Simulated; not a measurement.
Run report: Th$_{18}$B, molecular dynamics (part 5 of 5)

The same run, continued: Th$_{18}$B (slab, 19 atoms in the cell); DFT PBE, scalar-relativistic, plane waves, PAW, no spin polarisation; cutoff 150 eV, 1×3×1 k-mesh, Fermi–Dirac smearing of 0.05 eV. One setting was made poor on purpose. The input holds or restrains some coordinates. It belongs to a series of runs on one base structure; here: dynamics from the start.

Geometry of the input (Å; fractional positions):
```
15.2400  0.0000  0.0000
0.0000  7.1842  0.0000
0.0000  0.0000  14.5921
Th 0.0000  0.0000  0.0685
Th 0.3333  0.0000  0.0685
Th 0.6667  0.0000  0.0685
Th 0.0000  0.5000  0.0685
Th 0.3333  0.5000  0.0685
Th 0.6667  0.5000  0.0685
Th 0.1591  0.2492  0.1896
Th 0.5077  0.2499  0.1897
Th 0.8333  0.2493  0.1434
Th 0.1677  0.7499  0.1843
Th 0.4990  0.7494  0.1847
Th 0.8334  0.7495  0.1658
Th -0.0340  0.0138  0.3059
Th 0.3334  0.0016  0.3006
Th 0.7011  0.0145  0.3061
Th -0.0339  0.4831  0.3056
Th 0.3329  0.4974  0.3007
Th 0.7011  0.4834  0.3059
B  0.8337  0.2488  0.3181
```

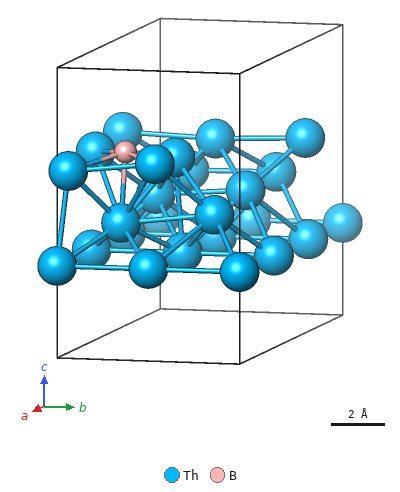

Figure 1. The geometry at step 180 of the log (ball-and-stick view of the cell of the calculation, with the vacuum cut short, seen slightly off an axis).

## Trajectory as extended XYZ, continued
```
19
Lattice="15.2400 0.0000 0.0000 0.0000 7.1842 0.0000 0.0000 0.0000 14.5921" Properties=species:S:1:pos:R:3:forces:R:3 step=155 time_fs=232.5 energy=-238248.64945 temperature=1139.4
Th    0.0000    0.0000    1.0000    0.8054  -0.3062   0.2549
Th    5.0800    0.0000    1.0000   -0.1401  -0.4120   0.7458
Th   10.1600    0.0000    1.0000   -0.1444  -0.1027   0.2754
Th    0.0000    3.5921    1.0000    0.9721   0.4675   0.5122
Th    5.0800    3.5921    1.0000   -0.2888   0.4305   0.1891
Th   10.1600    3.5921    1.0000   -0.3821   0.5659  -0.0755
Th    2.8257    1.8174    3.0931   -0.0489  -0.2550  -0.0360
Th    7.5882    1.9558    2.6992    0.3873  -0.8589   0.2791
Th   12.7878    1.9302    2.2208   -0.4375  -0.8574   0.6777
Th    2.6371    5.2692    3.1939    0.1532   0.6644  -0.5002
Th    7.7437    5.5209    3.0944    0.6369   0.0720  -1.0362
Th   12.7009    5.4386    2.7490    0.0876   0.4553  -0.3554
Th   -0.2099    0.3051    4.6051   -0.6516   0.1167  -0.0829
Th    5.5471   -0.0493    5.0223   -0.5479   0.3691  -0.7361
Th   10.5448    0.2032    4.7392    0.3653  -0.2205  -0.2870
Th   -0.5505    3.7112    4.9475   -0.1135  -0.5908  -0.5476
Th    5.5046    3.6396    4.6424   -0.6427  -0.1027   0.7858
Th   10.6683    3.4706    4.6534   -0.1950   0.2591   0.3390
B    12.7344    1.7741    5.0788    0.1848   0.3059  -0.4018
19
Lattice="15.2400 0.0000 0.0000 0.0000 7.1842 0.0000 0.0000 0.0000 14.5921" Properties=species:S:1:pos:R:3:forces:R:3 step=160 time_fs=240.0 energy=-238248.66759 temperature=1178.3
Th    0.0000    0.0000    1.0000    0.7722  -0.3041   0.2854
Th    5.0800    0.0000    1.0000   -0.1512  -0.3809   0.7877
Th   10.1600    0.0000    1.0000   -0.1555  -0.1465   0.3119
Th    0.0000    3.5921    1.0000    0.8906   0.4615   0.5519
Th    5.0800    3.5921    1.0000   -0.2368   0.4136   0.2866
Th   10.1600    3.5921    1.0000   -0.3413   0.5513  -0.0334
Th    2.8405    1.8404    3.1167   -0.0538  -0.3688  -0.0712
Th    7.6010    1.9415    2.7347    0.3307  -0.8233   0.1492
Th   12.7895    1.9195    2.2554   -0.4371  -0.7153   0.5597
Th    2.6384    5.2671    3.2025    0.1980   0.7140  -0.5344
Th    7.7318    5.4979    3.1105    0.7522   0.1649  -1.1330
Th   12.6863    5.4489    2.7640    0.1086   0.3599  -0.3902
Th   -0.2284    0.3146    4.6066   -0.5715   0.0940  -0.0387
Th    5.5537   -0.0402    5.0106   -0.5717   0.3737  -0.6783
Th   10.5446    0.2162    4.7566    0.4984  -0.2059  -0.2879
Th   -0.5367    3.7140    4.9539   -0.0076  -0.3914  -0.5305
Th    5.5198    3.6429    4.6713   -0.7237  -0.1523   0.8126
Th   10.6622    3.4589    4.6618   -0.2025   0.4476   0.3880
B    12.7736    1.8676    5.1267   -0.0980  -0.0922  -0.4353
19
Lattice="15.2400 0.0000 0.0000 0.0000 7.1842 0.0000 0.0000 0.0000 14.5921" Properties=species:S:1:pos:R:3:forces:R:3 step=165 time_fs=247.5 energy=-238248.64303 temperature=1190.6
Th    0.0000    0.0000    1.0000    0.7439  -0.3024   0.3141
Th    5.0800    0.0000    1.0000   -0.1604  -0.3524   0.8272
Th   10.1600    0.0000    1.0000   -0.1685  -0.1873   0.3405
Th    0.0000    3.5921    1.0000    0.8078   0.4483   0.5992
Th    5.0800    3.5921    1.0000   -0.1894   0.3978   0.3816
Th   10.1600    3.5921    1.0000   -0.3046   0.5293   0.0143
Th    2.8553    1.8627    3.1405   -0.0672  -0.4729  -0.1111
Th    7.6148    1.9251    2.7710    0.2787  -0.7701   0.0149
Th   12.7902    1.9070    2.2918   -0.4358  -0.5541   0.3892
Th    2.6401    5.2666    3.2099    0.2400   0.7527  -0.5652
Th    7.7216    5.4751    3.1241    0.8430   0.2508  -1.2104
Th   12.6718    5.4602    2.7783    0.1228   0.2590  -0.4090
Th   -0.2486    0.3244    4.6080   -0.4766   0.0603   0.0016
Th    5.5590   -0.0302    4.9972   -0.5908   0.3737  -0.6095
Th   10.5456    0.2288    4.7735    0.5512  -0.2387  -0.2914
Th   -0.5227    3.7159    4.9591    0.1638  -0.1278  -0.5267
Th    5.5336    3.6459    4.7024   -0.7834  -0.1981   0.8176
Th   10.6554    3.4480    4.6712   -0.2172   0.6324   0.4186
B    12.8084    1.9576    5.1535   -0.3572  -0.5004  -0.3955
19
Lattice="15.2400 0.0000 0.0000 0.0000 7.1842 0.0000 0.0000 0.0000 14.5921" Properties=species:S:1:pos:R:3:forces:R:3 step=170 time_fs=255.0 energy=-238248.60283 temperature=1191.8
Th    0.0000    0.0000    1.0000    0.7187  -0.3036   0.3408
Th    5.0800    0.0000    1.0000   -0.1649  -0.3269   0.8653
Th   10.1600    0.0000    1.0000   -0.1815  -0.2196   0.3626
Th    0.0000    3.5921    1.0000    0.7280   0.4300   0.6582
Th    5.0800    3.5921    1.0000   -0.1464   0.3787   0.4696
Th   10.1600    3.5921    1.0000   -0.2716   0.4968   0.0692
Th    2.8702    1.8842    3.1642   -0.0884  -0.5588  -0.1537
Th    7.6293    1.9067    2.8077    0.2319  -0.6940  -0.1224
Th   12.7899    1.8930    2.3295   -0.4365  -0.3772   0.1584
Th    2.6424    5.2680    3.2160    0.2738   0.7773  -0.5926
Th    7.7132    5.4526    3.1350    0.9013   0.3212  -1.2656
Th   12.6574    5.4722    2.7917    0.1350   0.1342  -0.4208
Th   -0.2701    0.3344    4.6095   -0.3672   0.0065   0.0463
Th    5.5629   -0.0192    4.9822   -0.6070   0.3640  -0.5296
Th   10.5479    0.2410    4.7899    0.5460  -0.3096  -0.2875
Th   -0.5081    3.7175    4.9631    0.2902   0.0962  -0.5365
Th    5.5456    3.6484    4.7358   -0.8182  -0.2359   0.7965
Th   10.6482    3.4386    4.6816   -0.2495   0.8085   0.4302
B    12.8261    2.0239    5.1609   -0.4937  -0.7879  -0.2884
19
Lattice="15.2400 0.0000 0.0000 0.0000 7.1842 0.0000 0.0000 0.0000 14.5921" Properties=species:S:1:pos:R:3:forces:R:3 step=175 time_fs=262.5 energy=-238248.58275 temperature=1202.9
Th    0.0000    0.0000    1.0000    0.6948  -0.3103   0.3641
Th    5.0800    0.0000    1.0000   -0.1642  -0.3048   0.9022
Th   10.1600    0.0000    1.0000   -0.1927  -0.2396   0.3814
Th    0.0000    3.5921    1.0000    0.6546   0.4080   0.7309
Th    5.0800    3.5921    1.0000   -0.1071   0.3548   0.5476
Th   10.1600    3.5921    1.0000   -0.2414   0.4539   0.1318
Th    2.8850    1.9047    3.1878   -0.1155  -0.6232  -0.1963
Th    7.6446    1.8865    2.8445    0.1905  -0.5899  -0.2615
Th   12.7885    1.8780    2.3680   -0.4385  -0.1845  -0.1465
Th    2.6454    5.2711    3.2208    0.2983   0.7893  -0.6169
Th    7.7069    5.4306    3.1431    0.9253   0.3717  -1.2975
Th   12.6432    5.4847    2.8043    0.1481  -0.0236  -0.4383
Th   -0.2926    0.3445    4.6110   -0.2360  -0.0763   0.1072
Th    5.5655   -0.0073    4.9658   -0.6231   0.3391  -0.4382
Th   10.5514    0.2527    4.8058    0.5119  -0.3996  -0.2640
Th   -0.4928    3.7193    4.9659    0.2362   0.1668  -0.5534
Th    5.5559    3.6504    4.7713   -0.8274  -0.2617   0.7460
Th   10.6402    3.4310    4.6932   -0.2978   0.9732   0.4278
B    12.8200    2.0520    5.1541   -0.4161  -0.8433  -0.1264
19
Lattice="15.2400 0.0000 0.0000 0.0000 7.1842 0.0000 0.0000 0.0000 14.5921" Properties=species:S:1:pos:R:3:forces:R:3 step=180 time_fs=270.0 energy=-238248.57772 temperature=1221.2
Th    0.0000    0.0000    1.0000    0.6712  -0.3231   0.3825
Th    5.0800    0.0000    1.0000   -0.1590  -0.2856   0.9376
Th   10.1600    0.0000    1.0000   -0.2015  -0.2454   0.3982
Th    0.0000    3.5921    1.0000    0.5905   0.3840   0.8128
Th    5.0800    3.5921    1.0000   -0.0714   0.3264   0.6135
Th   10.1600    3.5921    1.0000   -0.2140   0.4029   0.2005
Th    2.8996    1.9238    3.2112   -0.1462  -0.6672  -0.2385
Th    7.6605    1.8648    2.8810    0.1551  -0.4555  -0.4007
Th   12.7861    1.8624    2.4064   -0.4399   0.0271  -0.5199
Th    2.6491    5.2762    3.2243    0.3139   0.7908  -0.6367
Th    7.7026    5.4093    3.1482    0.9165   0.4014  -1.3054
Th   12.6292    5.4972    2.8160    0.1622  -0.2123  -0.4676
Th   -0.3160    0.3546    4.6128   -0.0777  -0.1903   0.1924
Th    5.5667    0.0056    4.9483   -0.6420   0.2941  -0.3341
Th   10.5562    0.2635    4.8212    0.4507  -0.5068  -0.2165
Th   -0.4768    3.7215    4.9674    0.0008   0.0874  -0.5806
Th    5.5643    3.6517    4.8090   -0.8119  -0.2738   0.6647
Th   10.6315    3.4255    4.7059   -0.3347   1.1090   0.4171
B    12.7935    2.0388    5.1410   -0.1627  -0.6631   0.0807
19
Lattice="15.2400 0.0000 0.0000 0.0000 7.1842 0.0000 0.0000 0.0000 14.5921" Properties=species:S:1:pos:R:3:forces:R:3 step=185 time_fs=277.5 energy=-238248.54958 temperature=1224.1
Th    0.0000    0.0000    1.0000    0.6486  -0.3401   0.3956
Th    5.0800    0.0000    1.0000   -0.1501  -0.2675   0.9715
Th   10.1600    0.0000    1.0000   -0.2091  -0.2384   0.4107
Th    0.0000    3.5921    1.0000    0.5377   0.3593   0.8943
Th    5.0800    3.5921    1.0000   -0.0404   0.2957   0.6667
Th   10.1600    3.5921    1.0000   -0.1904   0.3472   0.2707
Th    2.9140    1.9416    3.2342   -0.1791  -0.6947  -0.2827
Th    7.6768    1.8417    2.9169    0.1251  -0.2918  -0.5369
Th   12.7827    1.8468    2.4439   -0.4398   0.2611  -0.9168
Th    2.6535    5.2831    3.2262    0.3213   0.7820  -0.6489
Th    7.7005    5.3887    3.1503    0.8794   0.4127  -1.2885
Th   12.6154    5.5093    2.8267    0.1768  -0.4218  -0.5030
Th   -0.3397    0.3643    4.6151    0.1065  -0.3294   0.3017
Th    5.5663    0.0192    4.9298   -0.6655   0.2256  -0.2186
Th   10.5621    0.2732    4.8363    0.3446  -0.6436  -0.1485
Th   -0.4606    3.7240    4.9676   -0.2779  -0.0335  -0.6248
Th    5.5709    3.6525    4.8485   -0.7725  -0.2719   0.5538
Th   10.6219    3.4226    4.7197   -0.3176   1.1829   0.4021
B    12.7587    1.9927    5.1319    0.1024  -0.3337   0.3017
19
Lattice="15.2400 0.0000 0.0000 0.0000 7.1842 0.0000 0.0000 0.0000 14.5921" Properties=species:S:1:pos:R:3:forces:R:3 step=190 time_fs=285.0 energy=-238248.47803 temperature=1199.1
Th    0.0000    0.0000    1.0000    0.6267  -0.3581   0.4021
Th    5.0800    0.0000    1.0000   -0.1383  -0.2487   1.0033
Th   10.1600    0.0000    1.0000   -0.2168  -0.2229   0.4148
Th    0.0000    3.5921    1.0000    0.4955   0.3357   0.9670
Th    5.0800    3.5921    1.0000   -0.0153   0.2657   0.7093
Th   10.1600    3.5921    1.0000   -0.1710   0.2897   0.3342
Th    2.9281    1.9578    3.2567   -0.2122  -0.7110  -0.3336
Th    7.6936    1.8179    2.9518    0.0972  -0.1057  -0.6645
Th   12.7782    1.8317    2.4796   -0.4410   0.5110  -1.2565
Th    2.6588    5.2919    3.2267    0.3225   0.7632  -0.6496
Th    7.7004    5.3689    3.1494    0.8207   0.4111  -1.2457
Th   12.6020    5.5205    2.8363    0.1928  -0.6359  -0.5306
Th   -0.3633    0.3732    4.6182    0.3088  -0.4810   0.4257
Th    5.5644    0.0335    4.9106   -0.6919   0.1328  -0.0966
Th   10.5689    0.2814    4.8511    0.1915  -0.8085  -0.0684
Th   -0.4450    3.7264    4.9662   -0.4808  -0.1094  -0.6785
Th    5.5757    3.6526    4.8897   -0.7116  -0.2565   0.4172
Th   10.6115    3.4225    4.7346   -0.2293   1.1746   0.3845
B    12.7282    1.9296    5.1377    0.2525   0.0539   0.4662
19
Lattice="15.2400 0.0000 0.0000 0.0000 7.1842 0.0000 0.0000 0.0000 14.5921" Properties=species:S:1:pos:R:3:forces:R:3 step=195 time_fs=292.5 energy=-238248.37568 temperature=1153.6
Th    0.0000    0.0000    1.0000    0.6047  -0.3736   0.4014
Th    5.0800    0.0000    1.0000   -0.1248  -0.2301   1.0301
Th   10.1600    0.0000    1.0000   -0.2244  -0.2048   0.4101
Th    0.0000    3.5921    1.0000    0.4594   0.3140   1.0284
Th    5.0800    3.5921    1.0000    0.0040   0.2400   0.7454
Th   10.1600    3.5921    1.0000   -0.1553   0.2326   0.3825
Th    2.9418    1.9725    3.2786   -0.2435  -0.7190  -0.3947
Th    7.7107    1.7936    2.9854    0.0684   0.0906  -0.7770
Th   12.7726    1.8176    2.5126   -0.4474   0.7522  -1.4618
Th    2.6648    5.3026    3.2256    0.3195   0.7343  -0.6361
Th    7.7023    5.3500    3.1455    0.7463   0.4027  -1.1772
Th   12.5890    5.5303    2.8447    0.2121  -0.8357  -0.5435
Th   -0.3863    0.3811    4.6222    0.5116  -0.6268   0.5489
Th    5.5608    0.0482    4.8911   -0.7155   0.0183   0.0258
Th   10.5761    0.2878    4.8659    0.0290  -0.9660   0.0133
Th   -0.4304    3.7285    4.9633   -0.5922  -0.1310  -0.7246
Th    5.5789    3.6522    4.9320   -0.6337  -0.2264   0.2595
Th   10.6005    3.4251    4.7504   -0.0981   1.1017   0.3674
B    12.7097    1.8687    5.1665    0.2799   0.4269   0.5022
19
Lattice="15.2400 0.0000 0.0000 0.0000 7.1842 0.0000 0.0000 0.0000 14.5921" Properties=species:S:1:pos:R:3:forces:R:3 step=200 time_fs=300.0 energy=-238248.27037 temperature=1104.5
Th    0.0000    0.0000    1.0000    0.5826  -0.3826   0.3959
Th    5.0800    0.0000    1.0000   -0.1117  -0.2130   1.0479
Th   10.1600    0.0000    1.0000   -0.2309  -0.1893   0.4014
Th    0.0000    3.5921    1.0000    0.4252   0.2937   1.0789
Th    5.0800    3.5921    1.0000    0.0182   0.2204   0.7790
Th   10.1600    3.5921    1.0000   -0.1444   0.1780   0.4095
Th    2.9551    1.9856    3.2997   -0.2722  -0.7180  -0.4665
Th    7.7281    1.7694    3.0174    0.0394   0.2841  -0.8690
Th   12.7660    1.8053    2.5424   -0.4571   0.9523  -1.5099
Th    2.6716    5.3151    3.2231    0.3131   0.6946  -0.6081
Th    7.7059    5.3319    3.1389    0.6595   0.3927  -1.0843
Th   12.5763    5.5382    2.8518    0.2336  -1.0002  -0.5473
Th   -0.4084    0.3876    4.6276    0.6805  -0.7450   0.6580
Th    5.5555    0.0631    4.8716   -0.7285  -0.1126   0.1433
Th   10.5835    0.2920    4.8808   -0.0709  -1.0554   0.0894
Th   -0.4170    3.7304    4.9587   -0.6475  -0.1220  -0.7465
Th    5.5806    3.6512    4.9753   -0.5445  -0.1811   0.0862
Th   10.5892    3.4303    4.7672    0.0316   1.0049   0.3559
B    12.7049    1.8286    5.2201    0.2238   0.6986   0.3859
```

## Key numbers

- outcome: finished
- mean temperature over the second half: 1004 K
- trajectory: 200 steps, 300 fs
- ensemble: nvt_nose_hoover
- temperature in the input: 1200.0 K
- time step: 1.5 fs
- electrons treated: 219
- potential energy (free energy of the electrons) (last step): −238248.2704 eV
- Fermi energy (last step): 4.157 eV
- largest force (length of the vector) (last step), held atoms and coordinates included: 1.843 eV/Å
- wall time: 3.3 min (CPU time 12 min)
- peak memory: 0.89 GiB

Warnings of the run: the cutoff is below the recommended one. A deliberately poor setting: low cutoff. Spin–orbit coupling is left out, which matters for Th. So short a trajectory is not equilibrated.

Hardware used: 4 threads of Intel Xeon 6975P-C (Granite Rapids). The host was shared, and the program was a development build.
